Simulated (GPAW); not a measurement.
## Run report: BH3Cl (charge −1), geometry relaxation (part 1 of 4)

BH3Cl, charge −1, computed with vdW-DF-cx/sz(dzp), RKS, scalar-relativistic datasets (GPAW 26.7.0).

The atoms were displaced at random from an optimised geometry.

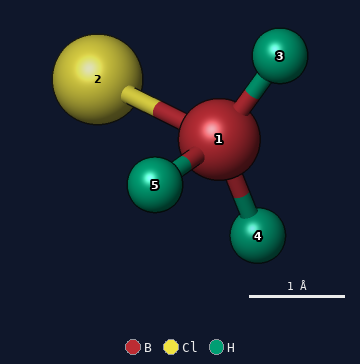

**Figure 1.** The input geometry (ball-and-stick view, seen at a tilt; atoms are numbered from 1 in the order of the input). Bond lengths as drawn: B–Cl 1.90 Å and B–H 1.19 to 1.23 Å.

**Input file (BClH3_relax.py)**
```python
from ase.io import write
from ase.io.zmatrix import parse_zmatrix
from ase.optimize import BFGS
from gpaw import GPAW

# Structure
zmat = """
B
Cl 1 r2
H 1 r3 2 a3
H 1 r4 3 a4 2 d4
H 1 r5 3 a5 4 d5
"""
values = dict(r2=1.90331, r3=1.192976, a3=112.78249, r4=1.229572, a4=128.40776, d4=126.48245, r5=1.215844, a5=106.69089, d5=120.21783)
atoms = parse_zmatrix(zmat, defs=values)
atoms.set_cell([12.0, 12.0, 12.0])
atoms.center()

# Ground state
calc = GPAW(mode="lcao",
            basis="sz(dzp)",
            h=0.18,
            xc={"name": "vdW-DF-cx", "backend": "libvdwxc"},
            charge=-1,
            maxiter=60,
            symmetry="off",
            txt="-")
atoms.calc = calc

opt = BFGS(atoms, trajectory="BClH3.traj", maxstep=0.3)
converged = opt.run(fmax=0.05, steps=40)
print("Converged:", converged)
print(f"Final energy            {atoms.get_potential_energy():.5f} eV")
print(f"r(H2-B0)                {atoms.get_distance(2, 0):.4f} Ang")
print(f"r(Cl1-B0) = {atoms.get_distance(1, 0):.4f} Ang")
write("relaxed.xyz", atoms)
```

Run on 1 thread of Arm Neoverse V2, 24 GiB of memory available, shared host.

Launch command:
```bash
python3 -u BClH3_relax.py | tee BClH3_relax.out
```

**What the program printed**
```
__  _  _
 | _ |_)|_||  |
 |__||  | ||/\| - 26.7.0

units:  Angstrom and eV
cores:  1
OpenMP: False

Versions:
  Python: 3.12.14
  ASE:    3.29.0
  Numpy:  2.5.5
  Scipy:  1.18.1
  Libxc:  7.0.0

        _gpaw.cpython-312-aarch64-linux-gnu.so

Input parameters:
  mode=LCAO(),
  basis={'default': 'sz(dzp)'},
  charge=-1,
  h=0.18,
  maxiter=60,
  symmetry=Symmetry(point_group=False, time_reversal=False),
  xc=XC(name='vdW-DF-cx', backend='libvdwxc')
        .----------------------------.
       /|                            |
      / |                            |
     /  |                            |
    /   |                            |
   /    |                            |
  /     |                            |
 *      |                            |
 |      |                            |
 |      |                            |
 |      |       HH                   |
 |      |        B    Cl             |
 |      |       H                    |
 |      |                            |
 |      |                            |
 |      .----------------------------.
 |     /                            /
 |    /                            /
 |   /                            /
 |  /                            /
 | /                            /
 |/                            /
 *----------------------------*

Atoms  # Å, Bohr magnetons
|   | symbol |        x |        y |        z |    initial magnetic moments |
|---|--------|----------|----------|----------|-----------------------------|
| 0 |      B | 5.279325 | 5.913108 | 6.147473 | ( 0.0000,  0.0000,  0.0000) |
| 1 |     Cl | 7.182635 | 5.913108 | 6.147473 | ( 0.0000,  0.0000,  0.0000) |
| 2 |      H | 4.817365 | 7.013010 | 6.147473 | ( 0.0000,  0.0000,  0.0000) |
| 3 |      H | 5.046942 | 4.986990 | 6.922168 | ( 0.0000,  0.0000,  0.0000) |
| 4 |      H | 4.989833 | 5.412770 | 5.077832 | ( 0.0000,  0.0000,  0.0000) |

Unit cell  # Å
| periodic |         x |         y |         z |   lengths |    angles |
|----------|-----------|-----------|-----------|-----------|-----------|
|       no | 12.000000 |  0.000000 |  0.000000 | 12.000000 | 90.000000 |
|       no |  0.000000 | 12.000000 |  0.000000 | 12.000000 | 90.000000 |
|       no |  0.000000 |  0.000000 | 12.000000 | 12.000000 | 90.000000 |

Number of symmetries: 1
Symmetry operations  # r_c * U_cc + t_c -> r_c
|   | kind |            matrix            |
|---|------|------------------------------|
| 0 |  E   |  1, 0, 0,  0, 1, 0,  0, 0, 1 |

BZ-sampling:
  Number of BZ points: 1
  Number of IBZ points: 1

  Monkhorst-Pack size: [1, 1, 1]
  Monkhorst-Pack shift: [0, 0, 0]

K-points  # in reciprocal-cell coordinates
|   |                                coordinates |     weight |
|---|--------------------------------------------|------------|
| 0 | (  0.00000000,   0.00000000,   0.00000000) | 1.00000000 |

basis functions: 11
Spin-components: 1 (collinear spins)
Bands:           11
Projectors:      19
Spin-degeneracy: 2
Datatype:        <class 'float'>

  Storage: CPU
  Wave functions: 968 bytes (968 per core)

Parallelization:
  kpt:    1
  domain: 1
  band:   1

Density:
  Valence electrons: 13.0
  Components: 1
  Grid points: [68 68 68]
  Charge: -1.0  # |e|

Potential:
  Grid points: [68 68 68]

species:
  B:
    name:    Boron
    Z:       5.0
    valence: 3
    core:    2
    charge:  0.0  # [|e|]
    file:    B.PBE.gz
    compensation charges:
      type: gauss
      rc: 0.20  # [Å]
      lmax: 2
    cutoffs:
      filter: 1.14  # [Å]
      core: 1.38  # [Å]
    projectors
    | kind |    occ | energy [eV] | rcut [Å] |
    |------|--------|-------------|----------|
    |   2s |  2.000 |      -9.443 |    0.635 |
    |   2p |  1.000 |      -3.606 |    0.635 |
    |    s |        |      17.768 |    0.635 |
    |    p |        |      23.605 |    0.635 |
    |    d |        |       0.000 |    0.635 |

    LCAO basis set for B:
      Name: sz(dzp)
      File: B.dzp.basis.gz
      Number of radial functions: 2
      Number of spherical harmonics: 4
        l=0, rc=6.6719 Bohr: 2s-sz confined orbital
        l=1, rc=8.2188 Bohr: 2p-sz confined orbital
      Number of RI-basis functions 0

  Cl:
    name:    Chlorine
    Z:       17.0
    valence: 7
    core:    10
    charge:  0.0  # [|e|]
    file:    Cl.PBE.gz
    compensation charges:
      type: gauss
      rc: 0.25  # [Å]
      lmax: 2
    cutoffs:
      filter: 1.40  # [Å]
      core: 1.49  # [Å]
    projectors
    | kind |    occ | energy [eV] | rcut [Å] |
    |------|--------|-------------|----------|
    |   3s |  2.000 |     -20.689 |    0.794 |
    |   3p |  5.000 |      -8.594 |    0.794 |
    |    s |        |       6.523 |    0.794 |
    |    p |        |      18.617 |    0.794 |
    |    d |        |       0.000 |    0.794 |

    LCAO basis set for Cl:
      Name: sz(dzp)
      File: Cl.dzp.basis.gz
      Number of radial functions: 2
      Number of spherical harmonics: 4
        l=0, rc=5.1719 Bohr: 3s-sz confined orbital
        l=1, rc=6.2656 Bohr: 3p-sz confined orbital
      Number of RI-basis functions 0

  H:
    name:    Hydrogen
    Z:       1.0
    valence: 1
    core:    0
    charge:  0.0  # [|e|]
    file:    H.PBE.gz
    compensation charges:
      type: gauss
      rc: 0.15  # [Å]
      lmax: 2
    cutoffs:
      filter: 0.85  # [Å]
      core: 0.53  # [Å]
    projectors
    | kind |    occ | energy [eV] | rcut [Å] |
    |------|--------|-------------|----------|
    |   1s |  1.000 |      -6.494 |    0.476 |
    |    s |        |      20.717 |    0.476 |
    |    p |        |       0.000 |    0.476 |

    LCAO basis set for H:
      Name: sz(dzp)
      File: H.dzp.basis.gz
      Number of radial functions: 1
      Number of spherical harmonics: 1
        l=0, rc=6.4219 Bohr: 1s-sz confined orbital
      Number of RI-basis functions 0

Reference energy: -13261.909450  # eV

eigensolver:
  <gpaw.new.lcao.eigensolver.LCAOEigensolver object at 0xfa8b8f6e4770>
density mixing:
  MSR1-Mixer
  Pratt-step length: 0.05
  Maximum mixing coefficient: 0.75
  Old densities: 10
  SVD Regularization: 0.005
  Good broyden scale: 1.0
  Trust region scale: 1.0
  Backstep threshold: 4.0
  History deletion threshold: 6.0
  Fourier metric: weight=20.0, sigma=0.015

occupation numbers:
  # Zero width

FastPoissonSolver using
    Stencil: 6*3+1=19 point O(h^6) finite-difference Laplacian
    FFT axes: []
    FST axes: [np.int64(0), np.int64(1), np.int64(2)]

xc functional:
  name: vdW-DF-cx with libvdwxc
  Mode: serial
  Semilocal: GGA_X_LV_RPW86+LDA_C_PW with 2 nearest neighbor stencil
  Local blocksize: 136 x 136 x 136
  PAW datasets: PBE
interpolation: tri-quintic # 5. degree polynomial

        .----------------------------.
       /|                            |
      / |                            |
     /  |                            |
    /   |                            |
   /    |                            |
  /     |                            |
 *      |                            |
 |      |                            |
 |      |                            |
 |      |       HH                   |
 |      |        B    Cl             |
 |      |       H                    |
 |      |                            |
 |      |                            |
 |      .----------------------------.
 |     /                            /
 |    /                            /
 |   /                            /
 |  /                            /
 | /                            /
 |/                            /
 *----------------------------*

Atoms  # Å, Bohr magnetons
|   | symbol |        x |        y |        z |    initial magnetic moments |
|---|--------|----------|----------|----------|-----------------------------|
| 0 |      B | 5.279325 | 5.913108 | 6.147473 | ( 0.0000,  0.0000,  0.0000) |
| 1 |     Cl | 7.182635 | 5.913108 | 6.147473 | ( 0.0000,  0.0000,  0.0000) |
| 2 |      H | 4.817365 | 7.013010 | 6.147473 | ( 0.0000,  0.0000,  0.0000) |
| 3 |      H | 5.046942 | 4.986990 | 6.922168 | ( 0.0000,  0.0000,  0.0000) |
| 4 |      H | 4.989833 | 5.412770 | 5.077832 | ( 0.0000,  0.0000,  0.0000) |

Unit cell  # Å
| periodic |         x |         y |         z |   lengths |    angles |
|----------|-----------|-----------|-----------|-----------|-----------|
|       no | 12.000000 |  0.000000 |  0.000000 | 12.000000 | 90.000000 |
|       no |  0.000000 | 12.000000 |  0.000000 | 12.000000 | 90.000000 |
|       no |  0.000000 |  0.000000 | 12.000000 | 12.000000 | 90.000000 |

Number of symmetries: 1
Symmetry operations  # r_c * U_cc + t_c -> r_c
|   | kind |            matrix            |
|---|------|------------------------------|
| 0 |  E   |  1, 0, 0,  0, 1, 0,  0, 0, 1 |

BZ-sampling:
  Number of BZ points: 1
  Number of IBZ points: 1

  Monkhorst-Pack size: [1, 1, 1]
  Monkhorst-Pack shift: [0, 0, 0]

K-points  # in reciprocal-cell coordinates
|   |                                coordinates |     weight |
|---|--------------------------------------------|------------|
| 0 | (  0.00000000,   0.00000000,   0.00000000) | 1.00000000 |

basis functions: 11
Spin-components: 1 (collinear spins)
Bands:           11
Projectors:      19
Spin-degeneracy: 2
Datatype:        <class 'float'>

  Storage: CPU
  Wave functions: 968 bytes (968 per core)

Parallelization:
  kpt:    1
  domain: 1
  band:   1

Density:
  Valence electrons: 13.0
  Components: 1
  Grid points: [68 68 68]
  Charge: -1.0  # |e|

Potential:
  Grid points: [68 68 68]

species:
  B:
    name:    Boron
    Z:       5.0
    valence: 3
    core:    2
    charge:  0.0  # [|e|]
    file:    B.PBE.gz
    compensation charges:
      type: gauss
      rc: 0.20  # [Å]
      lmax: 2
    cutoffs:
      filter: 1.14  # [Å]
      core: 1.38  # [Å]
    projectors
    | kind |    occ | energy [eV] | rcut [Å] |
    |------|--------|-------------|----------|
    |   2s |  2.000 |      -9.443 |    0.635 |
    |   2p |  1.000 |      -3.606 |    0.635 |
    |    s |        |      17.768 |    0.635 |
    |    p |        |      23.605 |    0.635 |
    |    d |        |       0.000 |    0.635 |

    LCAO basis set for B:
      Name: sz(dzp)
      File: B.dzp.basis.gz
      Number of radial functions: 2
      Number of spherical harmonics: 4
        l=0, rc=6.6719 Bohr: 2s-sz confined orbital
        l=1, rc=8.2188 Bohr: 2p-sz confined orbital
      Number of RI-basis functions 0

  Cl:
    name:    Chlorine
    Z:       17.0
    valence: 7
    core:    10
    charge:  0.0  # [|e|]
    file:    Cl.PBE.gz
    compensation charges:
      type: gauss
      rc: 0.25  # [Å]
      lmax: 2
    cutoffs:
      filter: 1.40  # [Å]
      core: 1.49  # [Å]
    projectors
    | kind |    occ | energy [eV] | rcut [Å] |
    |------|--------|-------------|----------|
    |   3s |  2.000 |     -20.689 |    0.794 |
    |   3p |  5.000 |      -8.594 |    0.794 |
    |    s |        |       6.523 |    0.794 |
    |    p |        |      18.617 |    0.794 |
    |    d |        |       0.000 |    0.794 |

    LCAO basis set for Cl:
      Name: sz(dzp)
      File: Cl.dzp.basis.gz
      Number of radial functions: 2
      Number of spherical harmonics: 4
        l=0, rc=5.1719 Bohr: 3s-sz confined orbital
        l=1, rc=6.2656 Bohr: 3p-sz confined orbital
      Number of RI-basis functions 0

  H:
    name:    Hydrogen
    Z:       1.0
    valence: 1
    core:    0
    charge:  0.0  # [|e|]
    file:    H.PBE.gz
    compensation charges:
      type: gauss
      rc: 0.15  # [Å]
      lmax: 2
    cutoffs:
      filter: 0.85  # [Å]
      core: 0.53  # [Å]
    projectors
    | kind |    occ | energy [eV] | rcut [Å] |
    |------|--------|-------------|----------|
    |   1s |  1.000 |      -6.494 |    0.476 |
    |    s |        |      20.717 |    0.476 |
    |    p |        |       0.000 |    0.476 |

    LCAO basis set for H:
      Name: sz(dzp)
      File: H.dzp.basis.gz
      Number of radial functions: 1
      Number of spherical harmonics: 1
        l=0, rc=6.4219 Bohr: 1s-sz confined orbital
      Number of RI-basis functions 0

Reference energy: -13261.909450  # eV

eigensolver:
  <gpaw.new.lcao.eigensolver.LCAOEigensolver object at 0xfa8b8d57ae70>
density mixing:
  MSR1-Mixer
  Pratt-step length: 0.05
  Maximum mixing coefficient: 0.75
  Old densities: 10
  SVD Regularization: 0.005
  Good broyden scale: 1.0
  Trust region scale: 1.0
  Backstep threshold: 4.0
  History deletion threshold: 6.0
  Fourier metric: weight=20.0, sigma=0.015

occupation numbers:
  # Zero width

FastPoissonSolver using
    Stencil: 6*3+1=19 point O(h^6) finite-difference Laplacian
    FFT axes: []
    FST axes: [np.int64(0), np.int64(1), np.int64(2)]

xc functional:
  name: vdW-DF-cx with libvdwxc
  Mode: serial
  Semilocal: GGA_X_LV_RPW86+LDA_C_PW with 2 nearest neighbor stencil
  Local blocksize: 136 x 136 x 136
  PAW datasets: PBE
interpolation: tri-quintic # 5. degree polynomial

Initialization done in: 9.622 s

convergence criteria:
- Maximum [total energy] change in last 3 cyles: 0.0005 eV / valence electron
- Maximum integral of absolute [dens]ity change: 0.0001 electrons / valence electron
- Maximum integral of absolute [eigenst]ate change: 4e-08 eV^2 / valence electron
maximum number of iterations: 60

SCF iterations
|iter     |     time |      energy | eigst |  dens |
|---------|----------|-------------|-------|-------|
|iter:   1| 00:00:10 |   -6.632705 |      c|       |
|iter:   2| 00:00:13 |   -6.523019 |      c| -1.04 |
|iter:   3| 00:00:16 |   -5.906798 |      c| -1.07 |
|iter:   4| 00:00:19 |   -5.889510 |      c| -1.65 |
|iter:   5| 00:00:22 |   -5.887983 |      c| -2.17 |
|iter:   6| 00:00:25 |   -5.887948c|      c| -3.10 |
|iter:   7| 00:00:28 |   -5.887948c|      c| -4.14c|

Converged in 7 steps
SCF loop duration: 18.723 s (2.675 s/step)
Energy contributions relative to reference atoms: (reference = -13261.909450)

Energy contributions:
  Kinetic:          34.551599
  Coulomb:         -28.874994
  Zero:              0.073568
  External:          0.000000
  Xc:              -11.638120
  Entropy:           0.000000
  Spinorbit:         0.000000
  ----------------------------
  Free energy:      -5.887948
  Extrapolated:     -5.887948

dipole moment: (-5.695163, -5.866599, -6.110620)  # |e|*Ang
```

The GPAW run behind this (5 atoms in its input) needed 3.5 min (wall time) on one thread of Arm Neoverse V2. The machine was shared with other jobs.
